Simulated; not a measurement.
# Lattice dynamics of F-terminated C(111) slab, 1 bilayer, part 2 of 2

How does F-terminated C(111) slab, 1 bilayer vibrate, and is this structure a minimum?

DFT PBE, scalar-relativistic, plane waves, PAW.

So far. Step 3 (Tight relaxation): The largest force component left is 0.68 meV/Å, within the tolerances set.

## 4. Modes at Γ

The zone centre comes first: it holds the modes that light can see, as far as symmetry allows. The response to a homogeneous field gives the Born charges and the dielectric tensor.

input.yaml reads:

```yaml
crystal:
  lattice:
    - [2.6061419076, 2.9803e-06, 0.0]
    - [-1.3030735348, 2.2569836076, 0.0]
    - [0.0, 0.0, 30.3505438204]
  atoms:
    - { symbol: C, position: [0.0, 0.0, 0.26000765] }
    - { symbol: C, position: [0.3333333333, 0.6666666667, 0.2762361187] }
    - { symbol: F, position: [0.0, 0.0, 0.2148061178] }
    - { symbol: F, position: [0.3333333333, 0.6666666667, 0.3214376509] }
  periodic: [true, true, false]
kpoints:
  mp_grid: { grid: [12, 12, 1] }
hamiltonian:
  xc: pbe
scf:
  occupations: { method: fixed }
output:
  eigenvalues: true
phonons:
  method: dfpt
  dielectric: true
```

Command:

```
> dft run input.yaml --threads 8 --pin off --max-ram 14336MiB --backend cpu --events-out ev --progress --plain --runs-dir out
```

Numbers of over 12 decimals in the logs are rounded to 6 here.

Output:

```text
Warning: phonons.dielectric: true without phonons.rigid_motions: the static dielectric tensor ε⁰ will be withheld (ε∞, Z* and the rows of modes are given); for a crystal or a slab, whose only rigid motions are the translations, set phonons.rigid_motions: translations
Warning: crystal.symmetry: narrowed to the stabiliser of the run's FFT grids — unitary ops 12 → 6. A phonons.method: dfpt run fills in the rows of the dynamical matrix that it does not solve by its symmetry operations, which is exact only for operations that map its FFT grids onto themselves: filled in by any other, the frequencies could depend on the order in which like atoms are typed, or, by more than the grids' own error, on where the crystal sits among the grids' points. Excluded: 6 operations. The run can therefore solve more perturbations, solve them on more k-points, or both, and cost more. [rest of the remark cut]
[...]
Crystal: 4 atoms, lattice volume = 178.523 Å³
Basis set: ecut = 420 eV, 3575 PW (Γ), exchange–correlation on 36×36×432 points (8 copies of the dense FFT grid, shifted against one another)
Bands: 15, of which v1, the nominal top of the filled ones, is band 11 counted from 1 (10 counted from 0)
Symmetry: 12 space group operations
k-points: 43 of 144 (irreducible under 2 space group operations, time reversal used)
[...]
SCF iter   1: F=—  HF=-2116.315395 eV  |F-HF|=—  |Δ(HF+E_count)|=         —  Δρ=3.94e-3  dr2=1.04e-2  ethr=1.77e-3  ⟨swp⟩=7.6  Hψ=4285  notcnv=0  defer=79
[...]
SCF iter   9: F=-2116.314672 eV  HF=-2116.314672 eV  |F-HF|=4.68e-11  |Δ(HF+E_count)|=  2.15e-10  Δρ=1.64e-7  dr2=3.01e-11  ethr=1.00e-12  ⟨swp⟩=21.2  Hψ=6183  notcnv=0
SCF 1 converged in 9 iterations: F = -2116.314672 eV  dr2 = 3.01e-11
[...]
DFPT response loops at Γ: preconditioner auto → none (the input reference at scf.mixing.eps_inf says where Resta's filter doesn't serve); β = 0.50; Broyden in place of MSR1
SCF converged after 9 iterations
Free energy (F): -2116.314672 eV
[...]
Internal energy: -2116.314672 eV  (E = F + TS)
E sigma→0 (E₀):  -2116.314672 eV
Fermi energy:    -7.703679 eV
[...]
--- Band table (eV; the first three rows and the last of 43) ---
  k-point 0: bands = [... 7 lower, -10.8193, -10.8193, -7.7037, -7.7037, -4.4946, -0.3387, -0.3387, -0.2916]
  k-point 1: bands = [... 7 lower, -10.9386, -10.8442, -8.1649, -7.8681, -4.1259, -0.3163 (-0.3165°), -0.0658, 0.0675]
  k-point 2: bands = [... 7 lower, -11.2547, -10.9208, -9.1340, -8.2298, -3.4381, -0.1982 (-0.1982°), 0.5027, 0.7442]
  k-point 42: bands = [... 7 lower, -12.3987, -11.6793, -10.9539, -10.1238, -0.2892, 2.1268, 3.2731, 3.3432]
  ° read free of the cell's end (the report's vacuum.weakly_bound_levels)
--- Phonons (Γ-DFPT): 8 representative perturbations + reference, on 43 of 144 k-points (Σ response iterations 37) ---
  ASR residual: 1.820e-4 → 0.000e0 eV/Å²; symmetrization residual: 1.106e-4 eV/Å²
  The last average, over the group as it would stand without the narrowing to the FFT grids, took up to 1.099e-6 eV/Å² of the zone centre's force constants
  ASR residual per site (eV/Å²): 7.79e-5 7.86e-5 1.81e-4 1.82e-4
  Γ frequencies (cm⁻¹): 0.00 0.00 0.00 255.30 255.30 318.02 318.02 673.65 1187.26 1187.26 1195.65 1296.71
  ε∞ (high-frequency dielectric tensor):
        1.399187     0.000000     0.000000
        0.000000     1.399187     0.000000
        0.000000     0.000000     1.113633
  α∞ (the layer's polarisability for a field applied outside it; Å, Gaussian; ε∞ is over the cell's 30.351 Å):
        0.964125     0.000000     0.000000
        0.000000     0.964125     0.000000
        0.000000     0.000000     0.274447
  ε⁰ (static dielectric tensor): not given — the deck does not say what the cell's rigid motions are, and on a molecule in a box or a wire the rigid rotations would enter the sum over the modes at Γ. For a crystal or a slab, whose only rigid motions are the translations, set phonons.rigid_motions: translations.
  Born effective charges Z* (e; rows j = field, columns β = displacement):
    site 0:
         0.28745    0.00000    0.00000
         0.00000    0.28745    0.00000
         0.00000    0.00000    0.32887
    site 1:
         0.28745    0.00000    0.00000
         0.00000    0.28745    0.00000
         0.00000    0.00000    0.32887
    site 2:
        -0.28745   -0.00000   -0.00000
        -0.00000   -0.28745   -0.00000
        -0.00000   -0.00000   -0.32887
    site 3:
        -0.28745   -0.00000   -0.00000
        -0.00000   -0.28745   -0.00000
        -0.00000   -0.00000   -0.32887
  Z* charge neutrality: 4.777e-5 e pre-enforcement
  k-mesh period / interband length: 31.3 Å / 1.49 Å = 20.94 at k = (0.0000, 0.0000, 0.0000), direct gap 3.209 eV — 14 or more, which is no proof of convergence; an axis of the mesh has one division: compare the results on two meshes, or along an axis of vacuum in a longer cell
  optical modes at Γ without the LO–TO term, one row a degenerate level:
      ω (cm⁻¹)  modes    IR ((D/Å)²/amu)
        255.30      2             0.0000
        318.02      2             1.0362
        673.65      1             0.0000
       1187.26      2             0.0000
       1195.65      1             0.6782
       1296.71      1             0.0000
```

Run time: 18 s. Hardware: 8 threads of Arm Neoverse V2, shared host; peak memory 0.86 GiB.

The column dr2 measures how far the density is from self-consistency, as an energy; F and HF (Harris–Foulkes) agree once it is small.

Numbers from this step:

```
sum-rule residual before enforcement                    : 1.82e-4 eV/Å²
miss of the charge sum rule                             : 4.78e-5 e
point group                                             : -3m
highest optical mode at the zone centre (no LO-TO term) : 1297 cm⁻¹
lowest optical zone-centre mode                         : 255.3 cm⁻¹
largest Born charge (third of the trace)                : 0.3012 e
```

Without the LO-TO term. Patterns of degenerate modes are one choice out of their space. The modes at Γ (shares of kinetic energy by element, %):

| mode | frequency (cm⁻¹) | symmetry | C % | F % |
| --- | --- | --- | --- | --- |
| 1 | 0.0 | acoustic | 39 | 61 |
| 2 | 0.0 | acoustic | 39 | 61 |
| 3 | 0.0 | acoustic | 39 | 61 |
| 4 | 255.3 | Eg | 1 | 99 |
| 5 | 255.3 | Eg | 1 | 99 |
| 6 | 318.0 | Eu | 61 | 39 |
| 7 | 318.0 | Eu | 61 | 39 |
| 8 | 673.6 | A1g | 8 | 92 |
| 9 | 1187.3 | Eg | 99 | 1 |
| 10 | 1187.3 | Eg | 99 | 1 |
| 11 | 1195.7 | A2u | 61 | 39 |
| 12 | 1296.7 | A1g | 92 | 8 |

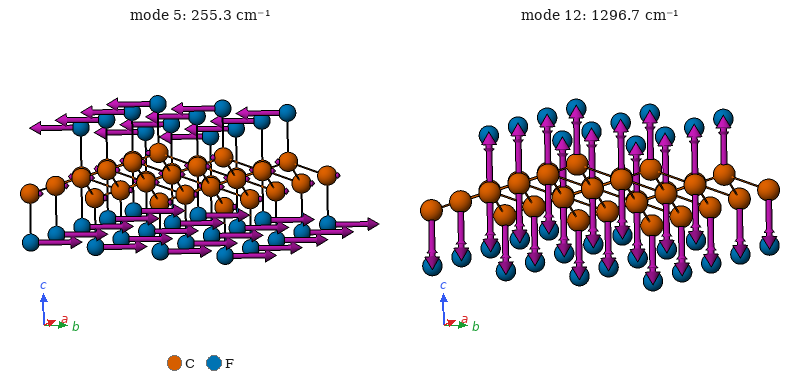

Displacement patterns of modes 5 and 12 at Γ; arrows are exaggerated. 4×3×1 cells are drawn. Some periodic images of atoms are drawn too.

High-frequency dielectric tensor, averaged over the cell of height 30.4 Å or as lengthened by the program, vacuum included. Tensor:

|  | x | y | z |
| --- | --- | --- | --- |
| x | 1.399 | 0 | 0 |
| y | 0 | 1.399 | 0 |
| z | 0 | 0 | 1.114 |

Born charge (rows field, columns displacement) (e), principal values of the symmetric part by kind of site:

| atom | atoms with these values | low | middle | high | mean |
| --- | --- | --- | --- | --- | --- |
| C1 | 2 | 0.2874 | 0.2874 | 0.3289 | 0.3012 |
| F3 | 2 | -0.3289 | -0.2874 | -0.2874 | -0.3012 |

In full for F3:

```
-0.2874  0.0000  0.0000
 0.0000 -0.2874  0.0000
 0.0000  0.0000 -0.3289
```

Transverse modes. Infrared lines, with heights relative to the strongest:

| position (cm⁻¹) | label | relative intensity |
| --- | --- | --- |
| 255 | Eg | 0.0 |
| 318 | Eu | 100 |
| 674 | A1g | 0.0 |
| 1187 | Eg | 0.0 |
| 1196 | A2u | 65 |
| 1297 | A1g | 0.0 |

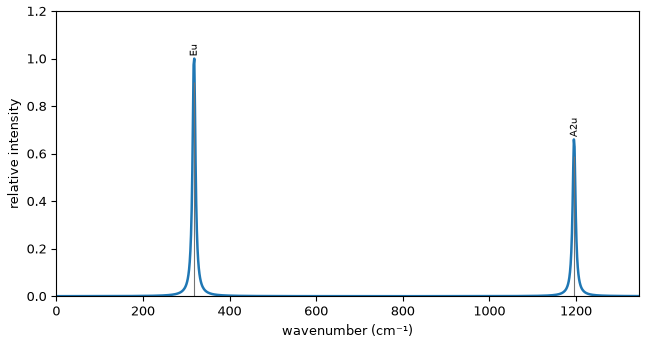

The infrared spectrum, broadened with Lorentzians of width 8 cm⁻¹; bars mark the lines.

Before it was imposed, the acoustic sum rule was missed by 1.8e-4 eV/Å² and the charge sum rule by 4.8e-5 e. Small misses are needed for a sound result but don't prove that mesh and cutoff are converged. The lowest optical mode is real, 255 cm⁻¹.

## 5. Phonons on a q mesh

Stability and thermal properties need the whole zone. Linear response on a 6×6×1 q mesh gives force constants as far as a supercell of that size would, and the tensors from the zone-centre run are typed in so that the long-range dipole term is interpolated apart.

input.yaml, the sections that differ from step 4:

```yaml
phonons:
  method: dfpt
  qmesh: [6, 6, 1]
  temperatures: { t_max: 1000, t_step: 50 }
  qpath:
    path:
      - [0.0, 0.0, 0.0]
      - [0.5, 0.0, 0.0]
      - [0.33333333, 0.33333333, 0.0]
      - [0.0, 0.0, 0.0]
    npoints: 10
  isolated: true
  non_analytic_term:
    high_frequency_dielectric_tensor: [[1.3992, 0.0, 0.0], [0.0, 1.3992, 0.0], [0.0, 0.0, 1.1136]]
    born_effective_charges:
      - { species: C, tensor: [[0.2874, 0.0, 0.0], [0.0, 0.2874, 0.0], [0.0, 0.0, 0.3289]] }
      - { species: C, tensor: [[0.2874, 0.0, 0.0], [0.0, 0.2874, 0.0], [0.0, 0.0, 0.3289]] }
      - { species: F, tensor: [[-0.2874, 0.0, 0.0], [0.0, -0.2874, 0.0], [0.0, 0.0, -0.3289]] }
      - { species: F, tensor: [[-0.2874, 0.0, 0.0], [0.0, -0.2874, 0.0], [0.0, 0.0, -0.3289]] }
    source: "zone-centre run at this cell"
# crystal, kpoints, hamiltonian, scf, output: as in step 4
```

Output:

```text
Warning: phonons: the dynamical matrix that this run interpolates holds no multipole term above the dipole-dipole one, and a site of this crystal is no centre of inversion, so its interpolated transverse optical and acoustic branches and sound speeds can stay off near Gamma, and the density of states and the thermodynamics with them. What a run solves at a wave vector of phonons.qpoints, Gamma apart, where the deck admits one, is free of this, and under fd what a larger phonons.supercell samples
[...]
Crystal: 4 atoms, lattice volume = 178.523 Å³
Basis set: ecut = 420 eV, 3575 PW (Γ), exchange–correlation on 36×36×432 points (8 copies of the dense FFT grid, shifted against one another)
Bands: 15, of which v1, the nominal top of the filled ones, is band 11 counted from 1 (10 counted from 0)
Symmetry: 12 space group operations
k-points: 19 of 144 (irreducible under 6 space group operations, time reversal used)
[...]
SCF iter   1: F=—  HF=-2116.315328 eV  |F-HF|=—  |Δ(HF+E_count)|=         —  Δρ=3.95e-3  dr2=1.04e-2  ethr=1.77e-3  ⟨swp⟩=7.5  Hψ=1885  notcnv=0  defer=34
[...]
SCF iter  10: F=-2116.314672 eV  HF=-2116.314672 eV  |F-HF|=1.82e-11  |Δ(HF+E_count)|=  2.32e-11  Δρ=7.64e-9  dr2=1.56e-13  ethr=1.00e-12  ⟨swp⟩=20.6  Hψ=2596  notcnv=0
SCF 1 converged in 10 iterations: F = -2116.314672 eV  dr2 = 1.56e-13
[...]
NSCF: frozen V_eff on 19 k-points
[...]
DFPT response loops at q = (0, 0, 0) (fractional): preconditioner auto → none (the input reference at scf.mixing.eps_inf says where Resta's filter doesn't serve); β = 0.50; Broyden in place of MSR1
[...]
SCF converged after 10 iterations
Free energy (F): -2116.314672 eV
[...]
Internal energy: -2116.314672 eV  (E = F + TS)
E sigma→0 (E₀):  -2116.314672 eV
Fermi energy:    -7.703681 eV
[...]
--- Band table (eV; the first three rows and the last of 19) ---
  k-point 0: bands = [... 7 lower, -10.8193, -10.8193, -7.7037, -7.7037, -4.4946, -0.3387, -0.3387, -0.2916]
  k-point 1: bands = [... 7 lower, -10.9386, -10.8442, -8.1649, -7.8681, -4.1260, -0.3163 (-0.3165°), -0.0658, 0.0675]
  k-point 2: bands = [... 7 lower, -11.2547, -10.9208, -9.1340, -8.2298, -3.4381, -0.1982 (-0.1982°), 0.5027, 0.7443]
  k-point 18: bands = [... 7 lower, -12.7233, -11.3562, -11.3562, -10.6777, 1.2413, 1.2413, 3.2600, 4.6926]
  ° read free of the cell's end (the report's vacuum.weakly_bound_levels)
--- Phonons (Γ-DFPT): 8 representative perturbations + reference (Σ response iterations 36) ---
  ASR residual: 9.352e-6 → 0.000e0 eV/Å²; symmetrization residual: 4.464e-6 eV/Å²
[...]
ASR residual per site (eV/Å²): 6.29e-6 5.66e-6 7.63e-6 9.35e-6
[...]
--- Phonons (arbitrary-q DFPT): 7 irreducible q on the 6×6×1 mesh ---
  q = [0.0000, 0.0000, 0.0000] (star 1, of the zone-centre solve; hermiticity 1.64e-7, symmetrization 3.42e-8, taken by the last average 9.64e-9): -0.00 -0.00 0.00 255.30 255.30 318.03 318.03 673.65 1187.25 1187.25 1195.65 1296.71
  q = [0.0000, 0.1667, 0.0000] (star 6, 12 solved perturbations in 1464 linear systems a pass and spin channel, the states on 144 of 144 k-point pairs; hermiticity 9.54e-8, symmetrization 2.69e-8, taken by the last average 3.32e-8): 75.33 146.28 210.58 261.75 316.89 417.32 522.62 658.80 1146.18 1146.88 1186.46 1233.07
[...]
q = [0.1667, 0.3333, 0.0000] (star 12, 12 solved perturbations on 144 of 144 k-point pairs: no pair is spared here; hermiticity 9.48e-8, symmetrization 0.00e0, taken by the last average 1.83e-8): 226.90 253.01 297.11 333.63 446.99 565.33 720.44 905.95 1063.44 1082.20 1091.90 1117.65
[...]
sum rule: each row above includes the acoustic sum rule's correction from the zone centre's row sums; it moved no ω² by more than (0.38 cm⁻¹)²
  mesh force constants: q→R imaginary residual 2.00e-18; ASR residual 9.352e-6 → 0.000e0 eV/Å²; symmetrization residual 2.132e-14 eV/Å²
  interpolated dispersion: 31 rows × 12 modes
  density of states and harmonic sums: on the 30×30×1 q-mesh, interpolated from the force constants of a 6×6×1 supercell (with the dipole–dipole term of supplied tensors)
  largest difference from the sums on the solved wave vectors: F 2.17e-2 eV, S 2.86e-5 and C_V 6.90e-6 eV/K
  zero-point energy: 0.486648 eV/cell   skipped modes (ω ≤ 0): 3   left out of the sums: 2.78e-4 of the cell's modes: C_V's classical limit lies that fraction below 3 k_B per atom; for a crystal, a wire or a layer, F and S can be off by more, and a phonons.interpolated_qmesh denser along its periods is the remedy for the sampling
```

Wall time 3.9 min (8 threads); peak memory 1.2 GiB.

This step gave:

* sum-rule residual before enforcement: 9.35e-6 eV/Å²
* lowest frequency on the path: 0 cm⁻¹
* highest frequency on the path or at a solved wavevector: 1297 cm⁻¹
* mean frequency: 654.3 cm⁻¹
* lowest mode on the q mesh (acoustic modes at Γ apart): 75.33 cm⁻¹
* zero-point energy per atom: 121.7 meV
* heat capacity at 300 K: 12.96 J/(mol atoms K)
* vibrational entropy at 300 K: 10.67 J/(mol atoms K)

Frequencies (cm⁻¹) solved at each irreducible wavevector; negative means imaginary. Frequencies by wavevector, by row:

| q in reciprocal lattice units | star | mode 1 | mode 2 | mode 3 | mode 4 | mode 10 | mode 11 | mode 12 |
| --- | --- | --- | --- | --- | --- | --- | --- | --- |
| 0 0 0 | 1 | 0 | 0 | 0 | 255.3 | 1187 | 1196 | 1297 |
| 0 0.1667 0 | 6 | 75.3 | 146.3 | 210.6 | 261.8 | 1147 | 1186 | 1233 |
| 0 0.3333 0 | 6 | 196.7 | 200.3 | 282.2 | 298.2 | 1099 | 1134 | 1187 |
| 0 -0.5 0 | 3 | 216 | 262.5 | 292.3 | 319.7 | 1089 | 1095 | 1147 |
| 0.1667 0.1667 0 | 6 | 155.2 | 214.1 | 257.1 | 301.5 | 1107 | 1164 | 1166 |
| 0.1667 0.3333 0 | 12 | 226.9 | 253 | 297.1 | 333.6 | 1082 | 1092 | 1118 |
| 0.3333 0.3333 0 | 2 | 263.2 | 263.2 | 299.6 | 355.8 | 1079 | 1086 | 1086 |

Interpolated from a 6×6×1 q mesh, with the LO-TO term (at Γ the limit along the path; where Γ stands inside the path, tables give the limit on arrival). Phonon branches along the path, in cm⁻¹:

| point | branch 1 | branch 2 | branch 3 | branch 4 | branch 9 | branch 10 | branch 11 | branch 12 |
| --- | --- | --- | --- | --- | --- | --- | --- | --- |
| Γ | 0 | 0 | 0 | 255 | 1187 | 1187 | 1196 | 1297 |
| M | 216 | 262 | 292 | 320 | 1039 | 1089 | 1095 | 1147 |
| K | 263 | 263 | 300 | 356 | 942 | 1079 | 1086 | 1086 |
| Γ | 0 | 0 | 0 | 255 | 1187 | 1187 | 1196 | 1297 |

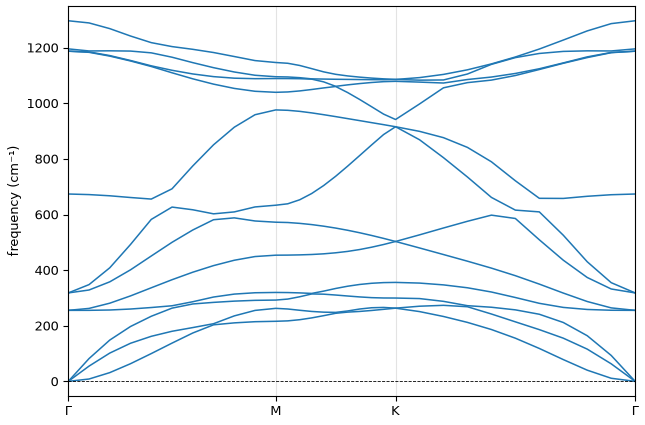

Phonon branches along the path.

The phonon density of states has structure finer than the step of the table below, so its rows give means over 50 cm⁻¹, whole bins alone (the curve runs from 5 to 1295 cm⁻¹). Peaks (cm⁻¹: height): 255.0: 0.0324, 455.0: 0.0158, 575.0: 0.0160, 615.0: 0.0159, 665.0: 0.0126, 1085.0: 0.0547, 1185.0: 0.0260.

Tetrahedra on a 30×30×1 mesh, mean over bins of 10 cm-1. Interpolated from a 6×6×1 q mesh. The phonon density of states by wavenumber; means over each step:

| wavenumber (cm⁻¹) | phonon density of states (1/cm⁻¹/cell) |
| --- | --- |
| 50 | 0.00192 |
| 100 | 0.00325 |
| 150 | 0.00609 |
| 200 | 0.0150 |
| 250 | 0.0256 |
| 300 | 0.0241 |
| 350 | 0.0102 |
| 400 | 0.00660 |
| 450 | 0.0105 |
| 500 | 0.00352 |
| 550 | 0.00903 |
| 600 | 0.0126 |
| 650 | 0.00870 |
| 700 | 0.00391 |
| 750 | 0.00320 |
| 800 | 0.00310 |
| 850 | 0.00338 |
| 900 | 0.00447 |
| 950 | 0.00422 |
| 1000 | 0.00113 |
| 1050 | 0.0117 |
| 1100 | 0.0353 |
| 1150 | 0.0192 |
| 1200 | 0.0102 |
| 1250 | 0.00184 |

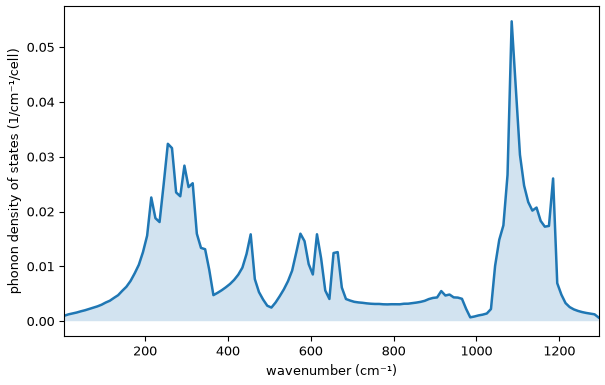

Phonon density of states against wavenumber.

The partial phonon density of states has structure finer than the step of the table below, so its rows give means over 100 cm⁻¹, whole bins alone (the curve runs from -10 to 1346 cm⁻¹). Peaks (cm⁻¹: height): C 629.4: 0.00583, 1089.8: 0.034; F 262.8: 0.0284, 450.4: 0.00932, 578.3: 0.00882, 663.5: 0.00609, 1089.8: 0.00934.

Phonopy on the run's constants, 21x21x1 mesh, Gaussian sigma 9.7 cm-1. Interpolated from a 6×6×1 q mesh. Table of partial phonon density of states by wavenumber; means over each step; values in 1/cm⁻¹/cell:

| wavenumber (cm⁻¹) | C | F |
| --- | --- | --- |
| 100 | 9.4e-4 | 0.00251 |
| 200 | 0.00167 | 0.0131 |
| 300 | 0.00135 | 0.0213 |
| 400 | 0.00203 | 0.00586 |
| 500 | 0.00266 | 0.00325 |
| 600 | 0.00488 | 0.00614 |
| 700 | 0.00351 | 0.00170 |
| 800 | 0.00299 | 1.4e-4 |
| 900 | 0.00413 | 1.5e-4 |
| 1000 | 0.00306 | 8.9e-5 |
| 1100 | 0.0226 | 0.00437 |
| 1200 | 0.00933 | 8.5e-4 |

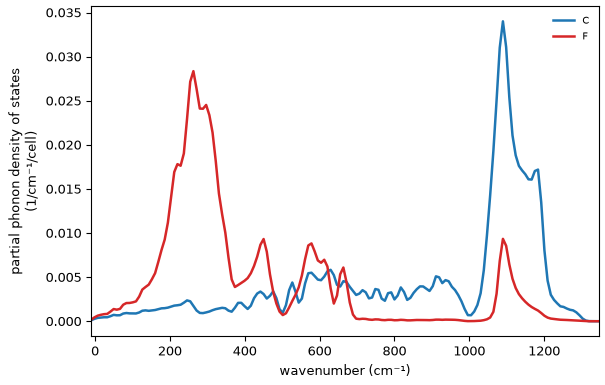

Partial phonon density of states against wavenumber.

Harmonic thermodynamic functions per atom, from the density of states. Interpolated from a 6×6×1 q mesh. Thermodynamic functions, by row:

| T (K) | F_vib (meV/atom) | S (J/mol-atom/K) | C_V (J/mol-atom/K) |
| --- | --- | --- | --- |
| 0 | 121.7 | 0 | 0 |
| 100 | 121 | 1.868 | 3.774 |
| 200 | 116.9 | 6.225 | 9.066 |
| 300 | 108.1 | 10.67 | 12.96 |
| 400 | 94.87 | 14.83 | 15.96 |
| 500 | 77.5 | 18.64 | 18.16 |
| 600 | 56.36 | 22.1 | 19.73 |
| 700 | 31.81 | 25.23 | 20.85 |
| 800 | 4.17 | 28.07 | 21.67 |
| 900 | -26.28 | 30.66 | 22.27 |
| 1000 | -59.3 | 33.03 | 22.73 |

Symmetry leaves 7 wavevectors to solve. The lowest mode among them, the acoustic zeros apart, lies at q = (0, 0.167, 0) and is real, 75.3 cm⁻¹.

## 6. Results

```yaml
space_group_after_relaxation_within_0p01_a: P-3m1
area_per_atom: 1.47 Å²
gap_on_the_k_mesh: 3.21 eV
highest_optical_mode_at_the_zone_centre_no_lo_to_term: 1297 cm⁻¹
lowest_optical_zone_centre_mode: 255 cm⁻¹
largest_born_charge_third_of_the_trace: 0.301 e
lowest_mode_on_the_q_mesh_acoustic_modes_at_gamma_apart: 75.3 cm⁻¹
highest_frequency_on_the_path_or_at_a_solved_wavevector: 1297 cm⁻¹
zero_point_energy_per_atom: 122 meV
heat_capacity_at_300_k: 13.0 J/(mol atoms K)
vibrational_entropy_at_300_k: 10.7 J/(mol atoms K)
imaginary_modes_on_the_6x6x1_q_mesh: none
```

In words: The structure is a minimum as far as tested: no mode is imaginary at the 7 irreducible wavevectors of the 6×6×1 mesh, and the softest away from the acoustic zeros lies at 75 cm⁻¹. Without the field, the optical modes at Γ span 255 to 1297 cm⁻¹. The highest mode in this list at Γ, 1296.7 cm⁻¹, is mostly motion of C (92 % of the kinetic energy). The strongest infrared line is at 318 cm⁻¹. In a sheet or slab the interpolated bending branch near Γ is rough, since the rotational sum rule isn't imposed. Dielectric tensors refer to the cell with its vacuum. The starting cell was built on a prototype and not taken from a measurement. These are harmonic frequencies at zero temperature: anharmonic shifts, linewidths and thermal expansion are left out.

[Logs are printed without paths, hosts, clocks, repeated set-up lines and the standing remarks that a program may print on its own settings, such as how far it seeks lower states.]

[Hosts, paths, dates, database ids (printed as entryN), source tags and the programs' standing remarks are cut or masked in the printed files.]
